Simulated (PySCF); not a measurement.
# C4H6SSi (SMILES C#C[C@H]1CS[SiH2]1): what the fields show

Input

```
{"job": {"kind": "uv", "xc": "CAM-B3LYP", "basis": "def2-SVPD", "nstates": 8, "ntriplets": 3}, "charge": 0, "multiplicity": 1}
C      2.494093    -0.531185     0.230893
C      1.398774    -0.300382    -0.195542
C      0.063048    -0.023836    -0.650252
C     -0.967032    -1.063405    -0.174423
S     -2.310287    -0.006022     0.509783
Si    -0.818606     1.495557     0.131742
H      3.461590    -0.736959     0.579246
H      0.069766     0.031458    -1.742654
H     -1.365594    -1.690387    -0.969325
H     -0.582126    -1.696177     0.623288
H     -0.194554     2.005818     1.343187
H     -1.247874     2.514834    -0.814804
```

Launched as:

```sh
OMP_NUM_THREADS=1 python probes_run.py task.json out
```

Geometry: GFN2-xTB.

The calculation used CAM-B3LYP/def2-SVPD, SCF density, gas phase in PySCF 2.14.0.

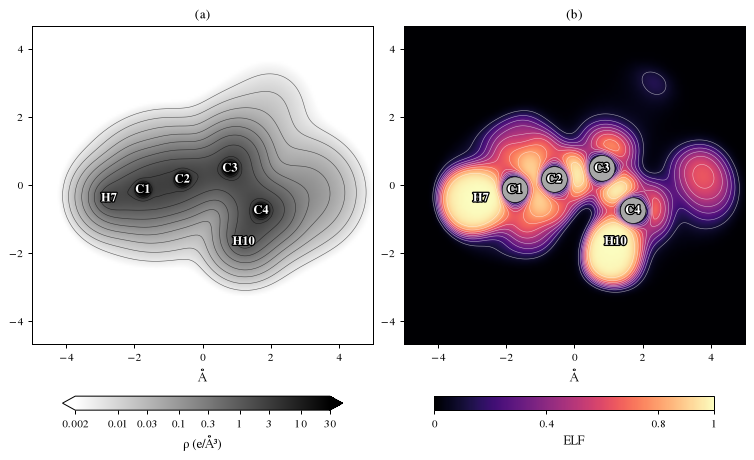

Figure 1. (a) electron density; (b) ELF on the plane of atoms C2, C3 and C4. Grey discs cover the atomic cores in the ELF map.

**What does the map show?**

The plane passes through C and H nuclei. C–C (1.20 Å): the density is about 2.7 e/Å³ at the midpoint; the ELF peaks at about 0.85 between the atoms (a multiple bond). C–H (1.05 Å): the density is about 2.1 e/Å³ at the midpoint; the ELF climbs to about 1 towards the hydrogen, as it does in any bond to H: a covalent bond by its length.

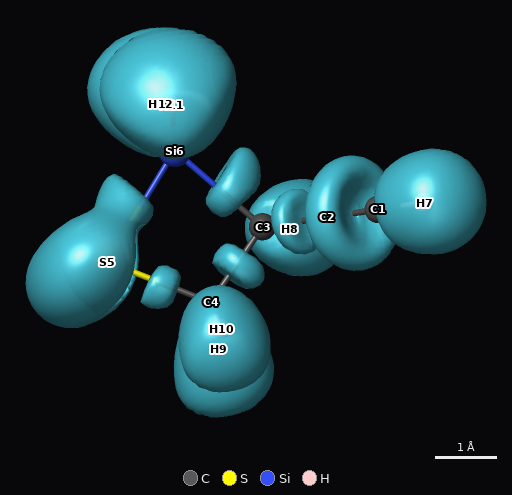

Figure 2. Isosurface of the ELF at 0.8 (cyan), seen at a tilt. Core shells and regions of very low density are left out.

**Describe the localisation domains.**

The surface consists of three regions between bonded C–C atoms (shared pairs), one region between bonded C–S atoms (shared pairs), one region between bonded C–Si atoms (shared pairs), six regions around hydrogen nuclei and one region on S in which the atom's valence shell and bonds are merged. Profiles from the grid: C–S (1.84 Å): the ELF peaks at about 0.90 between the atoms, as expected for a covalent bond.

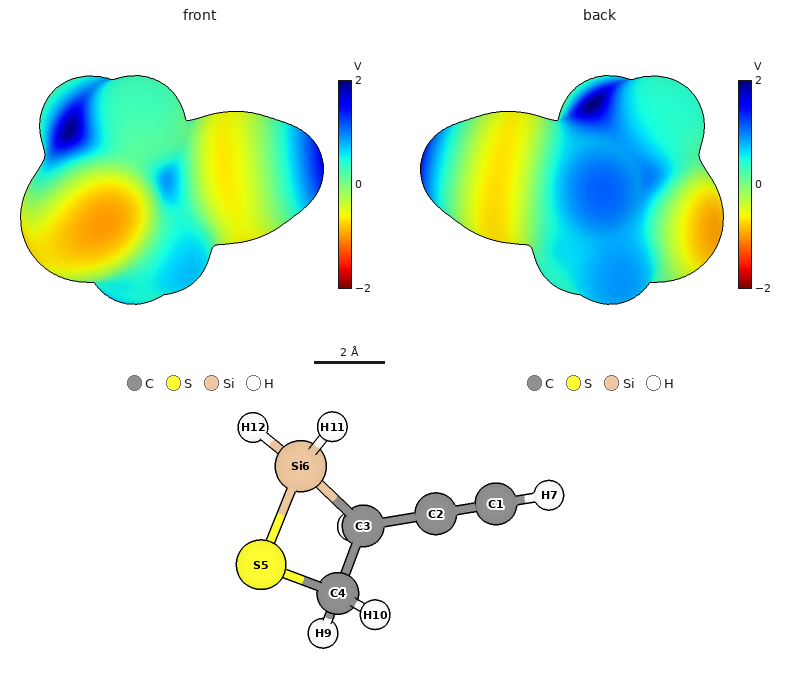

Figure 3. The electrostatic potential painted on the density surface at 0.002 e/bohr³, seen from the front and from behind; red is negative and blue positive. The bare structure is drawn below in the same view.

**Describe the electrostatic potential map.**

The most negative region (about −1.0 V) lies over S5, the most positive (about +1.9 V) over Si6.

**What dipole moment does the calculation give?**

Its dipole moment is 1.41 D.

Time and hardware: the TDDFT CAM-B3LYP/def2-SVPD run behind this (12 atoms in its input) took 58 s of wall time on one thread of Arm Neoverse N1, with a peak memory of 0.76 GiB. The host was shared, so the time is rough.
